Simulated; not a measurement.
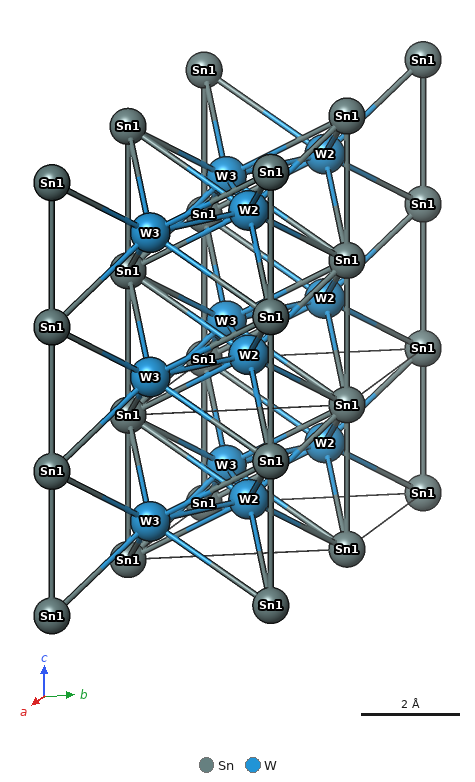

*The input geometry (ball-and-stick view of the cell of the calculation, repeated 2 × 1 × 3, seen slightly off an axis; atoms are numbered from 1 in the order of the input).*

**Run report: SnW₂, single-point calculation**

SnW₂ (P6/mmm, 3 atoms in the cell), computed with DFT, PBE, plane waves, PAW, no spin polarisation.

The structure was made by a generator, so it may or may not be a known phase. Figures and captions count atoms from 1; the log counts them from 0 in places.

### The program's output
```
Warning: scf.convergence.dr2_threshold = 1e-5 eV is looser than this run's default, which is 1e-7 eV or tighter. The error in the forces grows as the threshold's square root, so leave the key out unless less accurate forces are enough
Warning: output.stress: scf.convergence.dr2_threshold = 1e-5 eV is looser than the 3e-10 eV advised for a printed stress (1e-10 eV for each atom of the cell: 3). What an SCF threshold leaves in a stress goes as its square root, and in the free energy as the threshold itself, and one threshold admits the most on a small cell: of the crystals measured, under no hybrid functional and no lock of the moments, on runs that ended without the residual-converged pass, on stresses that held no estimate of that error, the worst erred by over 100 MPa in a component at 1e-7 eV an atom and by under 5 at 1e-10. Set scf.convergence.dr2_threshold to 3e-10 eV or tighter. The threshold is an SCF's pass mark: one that does not reach it within its budget of iterations ends unconverged, or closes short of it on a stop that the run arms, and scf.convergence.dr2_threshold's page says what that costs each kind of run
Engine: dft, aarch64-unknown-linux-gnu
Pseudopotentials: kind: paw
Pseudopotential: Sn, paw, valence charge 14, recommended cutoff 420 eV (normal), Sn.paw
Pseudopotential: W, paw, valence charge 14, recommended cutoff 420 eV (normal), W.paw
Functional definition: PBE
  parameter kappa = 0.804
  parameter beta = 0.06672455060314922
  exchange = pbe_x(kappa = kappa, mu = beta*pi^2/3)
  correlation = pbe_c(beta = beta)
Crystal: 3 atoms, lattice volume = 55.284 Å³
Basis set: ecut = 420 eV, 1073 PW (Γ), exchange–correlation on 64×64×48 points (8 copies of the dense FFT grid, shifted against one another)
Bands: 26, of which v1, the nominal top of the filled ones, is band 21 counted from 1 (20 counted from 0)
Symmetry: 24 space group operations
Space group: P6/mmm (ITA 191), of the structure as read, at distance tolerance 3.8e-5 Å
k-points: 171 of 2304
Non-local potential: Sn, projectors of the file, l = 0: 2, l = 1: 2, l = 2: 2, l = 3: 2
Non-local potential: W, projectors of the file, l = 0: 3, l = 1: 2, l = 2: 2, l = 3: 1
PAW form: soft (Blöchl's): semilocal exchange-correlation on the pseudo side does not see the compensation charge
PAW one-centre angular grid: Sn, 590 points (default); XC on 64 Gauss nodes
PAW one-centre angular grid: W, 590 points (default); XC on 64 Gauss nodes
Initial density: superposition of atomic densities (neutral atoms: chi_scale 0, normalization atom), corrected by the library's trained network
Initial wavefunctions: pseudopotential atomic-orbital guess
Functional: x = pbe(κ = 0.804, μ = 0.2195149727645171), c = pbe(β = 0.06672455060314922)
SCF iter   1: F=—  HF=-26791.119077 eV  |F-HF|=—  |Δ(HF+E_count)|=         —  Δρ=6.65e-3  dr2=3.75e-2  ethr=1.77e-3  ⟨swp⟩=5.9  Hψ=20133  notcnv=0
preconditioner: auto → Kerker (q_TF=auto, 2.606 Å⁻¹)  [metal: Δε(μ)=0.008 eV  Ē_g=12.453 eV  σ=0.100 eV  W_gap=0.04  n_scr=20 (ndim 8)  ℏωp=25.5 eV  f_vac=0.000  D(μ)=2.94/eV (n_scr^D=26)]
SCF iter   2: F=—  HF=-26791.112938 eV  |F-HF|=—  |Δ(HF+E_count)|=   6.14e-3  Δρ=3.83e-3  dr2=1.20e-2  ethr=8.94e-5  ⟨swp⟩=1.0  Hψ=5818  notcnv=0
SCF iter   3: F=—  HF=-26791.110481 eV  |F-HF|=—  |Δ(HF+E_count)|=   2.46e-3  Δρ=5.61e-4  dr2=1.57e-4  ethr=2.85e-5  ⟨swp⟩=2.0  Hψ=5635  notcnv=0  defer=2
SCF iter   4: F=—  HF=-26791.110466 eV  |F-HF|=—  |Δ(HF+E_count)|=   1.49e-5  Δρ=1.39e-4  dr2=1.07e-5  ethr=3.73e-7  ⟨swp⟩=2.8  Hψ=8155  notcnv=0  defer=2
iter 5 did not close the SCF: its close was put off for the readings that it lacked (scf_convergence_deferred on its scf_iter line)
SCF iter   5: F=-26791.110464 eV  HF=-26791.110464 eV  |F-HF|=3.51e-7  |Δ(HF+E_count)|=   1.61e-6  Δρ=3.67e-5  dr2=9.63e-7  ethr=2.55e-8  ⟨swp⟩=2.8  Hψ=6732  notcnv=0  defer=1
SCF iter   6: F=-26791.110464 eV  HF=-26791.110464 eV  |F-HF|=2.70e-8  |Δ(HF+E_count)|=   1.40e-7  Δρ=6.72e-6  dr2=4.19e-8  ethr=2.29e-9  ⟨swp⟩=3.7  Hψ=15345  notcnv=0
SCF 1 converged in 6 iterations: F = -26791.110464 eV  dr2 = 4.19e-8
  greatest PAW one-centre occupation: 0.999 electrons in one spin orbital (limit 2), on the W atom at site 2 (counted from 0), in its partial waves of l = 0
SCF converged after 6 iterations
Free energy (F): -26791.110464 eV
Harris-Foulkes:  -26791.110464 eV  (|F-HF|=2.70e-8)
Internal energy: -26791.094784 eV  (E = F + TS)
E sigma→0 (E₀):  -26791.102624 eV
Entropy (-TS):   -0.015680 eV (-5.227 meV/atom)
Fermi energy:    18.708830 eV
--- Per-component energies (eV) ---
  E_band       = -243.183339
  E_kinetic    = 1089.084072
  E_local      = -2004.501594  (includes V_loc(G=0)·N_el)
  E_nonlocal   = -25.391270
  E_hartree    = 941.644976
  E_xc         = -913.921680
  E_vxc        = -571.035291  (∫ρ·V_xc dr)
  E_paw        = -21267.568661  (= ΣΔE_a)
  E_vpaw       = -614.626689  (= ΣTr[D̂ρ^β])
  E_aug_tail   = -0.000105  (compensation charges beyond the density's cutoff)
  E_ewald      = -4610.440523
  E_smearing   = -0.015680  (= −TS)
  E_closure    = 0.000000  (closes the sum)
  Σ components = -26791.110464   (vs F -26791.110464, Δ=0.00e0)
--- Forces (eV/Å), atoms counted from 1 ---
  atom   1  Sn     0.00000000    -0.00000000     0.00000000
  atom   2  W      0.00000000     0.00000000     0.00000000
  atom   3  W     -0.00000000    -0.00000000     0.00000000
  max |Σ_I F_I| component: 2.78e-17 eV/Å
--- Stress (GPa, compression-positive) ---
        0.031015       0.000000       0.000000
        0.000000       0.031015      -0.000000
        0.000000      -0.000000       0.009375
  P = ⅓ Tr σ = 0.0238 GPa (0.238 kbar)
--- Band table (eV; the first three rows and the last of 171) ---
  k-point 0: bands = ["-55.1056", "-54.9598", "-19.7187", "-19.7187", "-19.3861", "-19.1875", "-18.8833", "-18.8833", "-3.4213", "-3.1939", "-3.1939", "-3.1786", "-3.1786", "7.1647", "14.5257", "14.5257", "15.0110", "16.6876", "17.6375", "17.6375", "18.6146", "18.6146", "18.9863", "21.1829", "21.1829", "23.1995"]
  k-point 1: bands = ["-55.1051", "-54.9593", "-19.7173", "-19.7173", "-19.3983", "-19.1981", "-18.8824", "-18.8824", "-3.4084", "-3.1939", "-3.1939", "-3.1836", "-3.1836", "7.2395", "14.5736", "14.5736", "15.0792", "16.8277", "17.5515", "17.5515", "18.5473", "18.5473", "18.9556", "21.0216", "21.0216", "23.2400"]
  k-point 2: bands = ["-55.1037", "-54.9579", "-19.7134", "-19.7134", "-19.4330", "-19.2282", "-18.8797", "-18.8797", "-3.3716", "-3.1977", "-3.1977", "-3.1939", "-3.1939", "7.4621", "14.7151", "14.7151", "15.2461", "17.2440", "17.2780", "17.2780", "18.4416", "18.4416", "18.8688", "20.6035", "20.6035", "22.4532"]
  k-point 170: bands = ["-55.0199", "-55.0199", "-19.7888", "-19.5805", "-19.5805", "-19.2766", "-19.2766", "-18.7414", "-3.3075", "-3.3075", "-3.1797", "-3.1797", "-3.0771", "11.0695", "13.0810", "14.4444", "14.4444", "16.2227", "16.2227", "18.0465", "18.6587", "19.7388", "19.7388", "20.3429", "21.8656", "21.8656"]
```

This output came from the following input.

### Input
```yaml
crystal:
  lattice:
    - [4.5570861673, 0.0, 0.0]
    - [-2.2785430836, 3.9465523881, 0.0]
    - [0.0, 0.0, 3.0739504395]
  atoms:
    - { symbol: Sn, position: [0.0, 0.0, 0.0] }
    - { symbol: W, position: [0.3333333333, 0.6666666667, 0.5] }
    - { symbol: W, position: [0.6666666667, 0.3333333333, 0.5] }
basis:
  ecutwfc: 420
kpoints:
  mp_grid: { grid: [12, 12, 16] }
hamiltonian:
  xc: pbe
scf:
  occupations: { method: gaussian, width: 0.1 }
  convergence: { dr2_threshold: 1.0e-05 }
output:
  forces: true
  eigenvalues: true
  stress: true
```

Launch command:
```bash
dft run input.yaml --threads 1 --pin off --max-ram 2560MiB --backend cpu --events-out ev --progress --plain --runs-dir out
```

### Results in brief

- outcome: converged
- space group (tolerance 0.01 Å): P6/mmm (191)
- electrons treated: 42
- free energy: −26791.1105 eV
- Fermi energy: 18.709 eV
- gap on the k-point mesh: none (metallic)
- pressure: 0.02 GPa
- largest force (length of the vector): under 0.001 eV/Å
- hardware: 1 thread of Arm Neoverse V1, 24 GiB of memory available, shared host
- wall time: 14 s
- peak memory: 0.46 GiB

Settings chosen away from the usual ones: scf.convergence.dr2_threshold set to 1e-05. These settings are looser than, or depart from, a standard set-up, so the numbers are not reference values for this system. Warnings of the run: the SCF threshold is loose for the printed forces; the SCF threshold is looser than advised for the printed stress. Spin–orbit coupling is left out, which matters for W.
